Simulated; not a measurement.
# [InF4]-: trial inputs and their diagnosis

2 inputs were typed for [InF4]-. Each is run as it stands; the log then has to tell whether the result can be used.

Method: the settings change from run to run; program: unnamed code, Gaussian basis.

1 further run of the same task is left out (set aside as unsound or not needed). Runs told in other sessions of the task aren't counted.

### Step 1. The relaxed structure

The structure was relaxed beforehand with PBE0-D4/def2-SVPD. In takes a core potential in def2 sets; no spin-orbit term is included.

5 atoms, charge -1, spin multiplicity 1.

Atoms are counted from 1 here; the program's logs count them from 0.

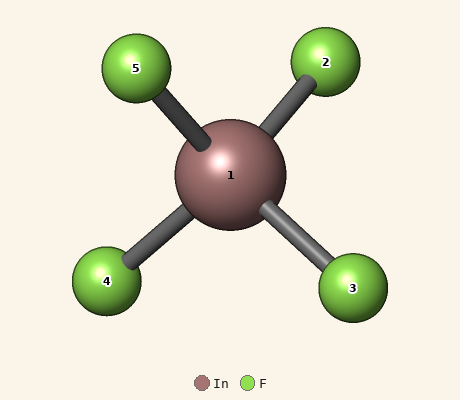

The geometry (indium brown, fluorine green); atoms are numbered from 1 in the order of the file.

### Step 2. Try 1

Input file in.yaml:

```yaml
crystal:
  periodic: [true, true, true]
  atoms:
    - {symbol: In, position_ang: [0.000038, -0.000051, -0.000096]}
    - {symbol: F, position_ang: [0.011195, -0.018217, 2.002068]}
    - {symbol: F, position_ang: [1.884204, 0.010754, -0.676951]}
    - {symbol: F, position_ang: [-0.951627, 1.638157, -0.647740]}
    - {symbol: F, position_ang: [-0.943809, -1.630654, -0.677281]}
basis:
  gaussian: {orbitals: ANO-RCC-VTZP}
total_charge: -1
magnetization: {spin_polarized: true, initial_magnetization: 0}
hamiltonian: {xc: {name: LC-wPBE}}
output: {forces: true}
```

The run is started by

```sh
$ dft run in.yaml --threads 4 --pin off --events-out ev --progress --plain --max-ram 3916MiB
```

The program printed:

```text
Error: YAML parse error: error: line 2 column 3: crystal: missing field `lattice` (a structure is typed as `lattice` and `atoms`, a molecule's as `atoms` in Å alone, or read from a run's directory, `checkpoint`)
 --> <input>:2:3
  |
1 | crystal:
2 |   periodic: [true, true, true]
  |   ^ crystal: missing field `lattice` (a structure is typed as `lattice` and `atoms`, a molecule's as `atoms` in Å alone, or read from a run's directory, `checkpoint`)
3 |   atoms:
4 |     - {symbol: In, position_ang: [0.000038, -0.000051, -0.000096]}
  |
```

Wall time 0.05 s (4 threads of Arm Neoverse V2, shared host).

**Diagnosis.** The program refused the input. The molecule is marked periodic without a cell. Fix: set periodic to false, or give a lattice.

### Step 3. Try 2

Input file in.yaml:

```yaml
crystal:
  periodic: [false, false, false]
  atoms:
    - {symbol: In, position_ang: [0.000038, -0.000051, -0.000096]}
    - {symbol: F, position_ang: [0.011195, -0.018217, 2.002068]}
    - {symbol: F, position_ang: [1.884204, 0.010754, -0.676951]}
    - {symbol: F, position_ang: [-0.951627, 1.638157, -0.647740]}
    - {symbol: F, position_ang: [-0.943809, -1.630654, -0.677281]}
basis:
  gaussian: {orbitals: def2-TZVPP}
total_charge: -1
hamiltonian: {xc: {name: B2PLYP}, dispersion: d2}
scf: {omitted_lower_state_checks: [starts]}
output: {forces: true}
```

The command is unchanged.

The program printed:

```text
Error: YAML parse error: error: line 12 column 47: hamiltonian.dispersion: `d2` is not `none`, `rvv10`, `d3bj`, `d3bjatm`, `d4` or a map `{method: …, s8: …, a1: …, a2_bohr: …}` (numbers without units, a2 in bohr) or `{method: …, functional: …}`
  --> <input>:12:47
   |
10 |   gaussian: {orbitals: def2-TZVPP}
11 | total_charge: -1
12 | hamiltonian: {xc: {name: B2PLYP}, dispersion: d2}
   |                                               ^ hamiltonian.dispersion: `d2` is not `none`, `rvv10`, `d3bj`, `d3bjatm`, `d4` or a map `{method: …, s8: …, a1: …, a2_bohr: …}` (numbers without units, a2 in bohr) or `{method: …, functional: …}`
13 | scf: {omitted_lower_state_checks: [starts]}
14 | output: {forces: true}
   |
```

Run time: 0.05 s. Hardware: 4 threads of Arm Neoverse V2, shared host.

**Diagnosis.** The program refused the input. d2 isn't among the dispersion terms that the program offers. Fix: name d3bj, d3bjatm, d4 or rvv10, or leave the key out.

### Step 4. How the tries ended

```tsv
try	level	ended	cause	time
1	LC-wPBE/ANO-RCC-VTZP	refused	the molecule is marked periodic without a cell	0.05 s
2	B2PLYP/def2-TZVPP	refused	d2 isn't among the dispersion terms that the program offers	0.05 s
```

2 refused. A refusal costs next to no computing time.
